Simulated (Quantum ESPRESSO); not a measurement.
# Band gap under strain: Sc₂CCl₂ MXene monolayer

Runs of a Sc₂CCl₂ MXene monolayer, by PBE in Quantum ESPRESSO; each point is a run of its own.

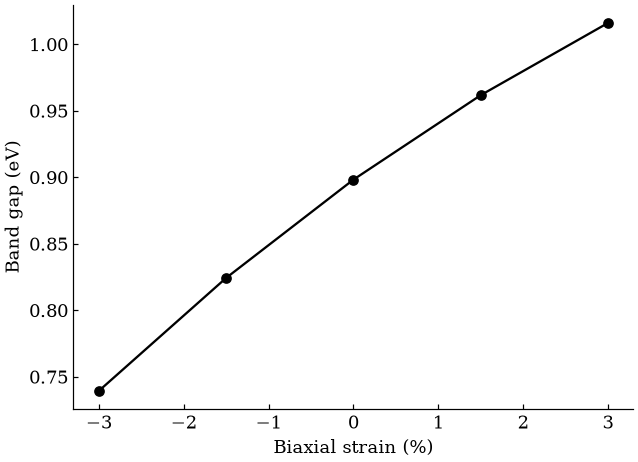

The gap is 0.90 eV in the starting cell, from which the strain counts, 0.74 eV at −3 % and 1.02 eV at +3 %. The gaps are taken between the mesh's k-points, so a finer mesh can make them a little smaller.

Unless a measurement is named, the values are calculated.

Measured cost: 9.7 min on 2 MPI ranks of Intel Xeon Platinum 8488C (Sapphire Rapids), shared host (Quantum ESPRESSO, whole script of 5 runs, PBE, Sc2CCl2, k-mesh 12×12×1, cutoff 40 Ry).

[This study's Quantum ESPRESSO runs used version 7.5.]
